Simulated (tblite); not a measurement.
Polarizability calculation, with input and output: GaH₂S₂F

System: GaH₂S₂F.
Method: GFN1-xTB, R-SCC (tblite 0.8.0).

The geometry comes from this level: GFN2-xTB.

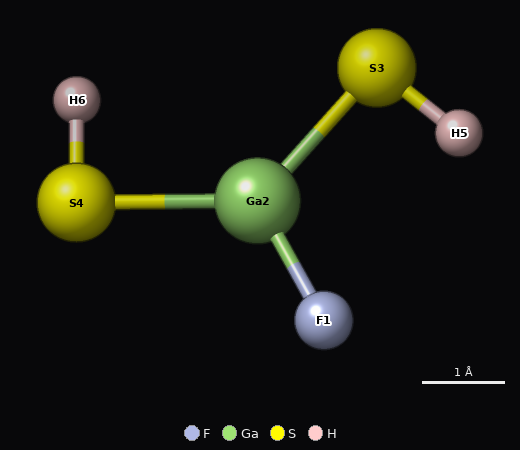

*The input geometry (ball-and-stick view, seen at a tilt; atoms are numbered from 1 in the order of the input). Sticks mark near contacts.*

Bond lengths as drawn: F–Ga 1.77 Å, Ga–S 2.23 to 2.24 Å and H–S 1.33 Å.

### Input file (calc.py)
```python
import json
import numpy as np
from tblite.interface import Calculator
from tblite.library import ffi
from tblite.interface import symbols_to_numbers

symbols = list(map(str, np.loadtxt("input.xyz", skiprows=2, usecols=0, dtype=str, ndmin=1)))
numbers = np.array(symbols_to_numbers(symbols))
positions = np.loadtxt("input.xyz", skiprows=2, usecols=(1, 2, 3), ndmin=2) / 0.529177210903

def dipole(field):
    xtb = Calculator("GFN1-xTB", numbers, positions, charge=0, uhf=0)
    xtb.set("verbosity", 0)
    xtb.set("accuracy", 0.01)
    xtb.add("electric-field", ffi.new("double[3]", list(field)))
    return xtb.singlepoint()

F = 0.001  # field step, atomic units
res = dipole([0.0, 0.0, 0.0])
alpha = np.array([(dipole(F * v).get('dipole') - dipole(-F * v).get('dipole')) / (2 * F) for v in np.eye(3)])
print(f"E = {res.get('energy'):.8f} Eh")
print("polarizability tensor (bohr^3)")
for row in alpha:
    print("".join(f"{v:12.4f}" for v in row))
w = np.linalg.eigvalsh((alpha + alpha.T) / 2)
print("principal values", np.round(w, 3), " isotropic %.3f" % w.mean())
out = {k: np.asarray(res.get(k)).tolist() for k in ("energy", "gradient", "charges", "dipole", "orbital-energies", "orbital-occupations")}
out.update(symbols=symbols, positions=(positions * 0.529177210903).tolist(), alpha=alpha.tolist())
json.dump(out, open("results.json", "w"))
```

### File input.xyz
```
6
start geometry
F     -0.555890    -1.924750     0.653560
Ga    -0.273160    -0.276810     0.067990
S      1.884210     0.296130     0.236570
S     -2.013420     0.887360    -0.700980
H      2.179620    -0.906050     0.716950
H     -1.221360     1.924120    -0.974090
```

Hardware: 1 thread of Intel Xeon @ 2.50GHz (Skylake/Cascade Lake), 189 GiB of memory available, shared host.

Run as:
```bash
python calc.py
```

### Log
```
E = -15.06887644 Eh
polarizability tensor (bohr^3)
     91.7068     -5.3072      9.2918
     -5.3070     73.6178     -9.6076
      9.2919     -9.6077     56.3435
principal values [51.006 74.071 96.59 ]  isotropic 73.889
```

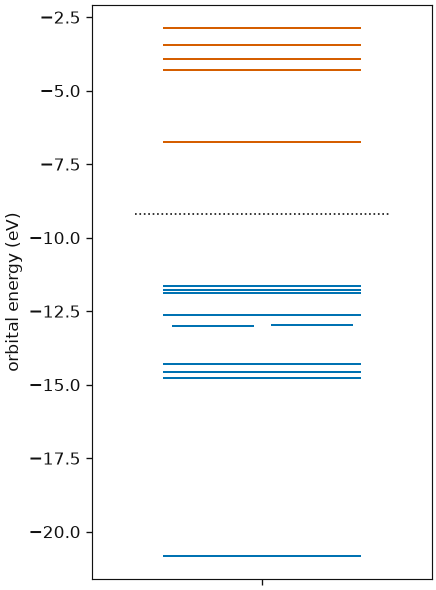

*Orbital energies near the frontier; the dotted line parts filled from empty levels, and levels within 0.02 eV of each other stand side by side.*

Highest filled −11.65 eV, lowest empty −6.74 eV, 4.91 eV apart.

### Summary

```csv
quantity,value
outcome,converged
total energy,−15.068876 hartree
basis functions,35
largest force,1.045 eV/Å
HOMO,−11.65 eV
LUMO,−6.74 eV
dipole moment,2.40 D
peak memory,0.067 GiB
```

The tblite run behind this (6 atoms in its input) took 0.39 s on one thread of Intel Xeon at 2.5 GHz (Skylake/Cascade Lake). The machine was shared, so the time is rough.
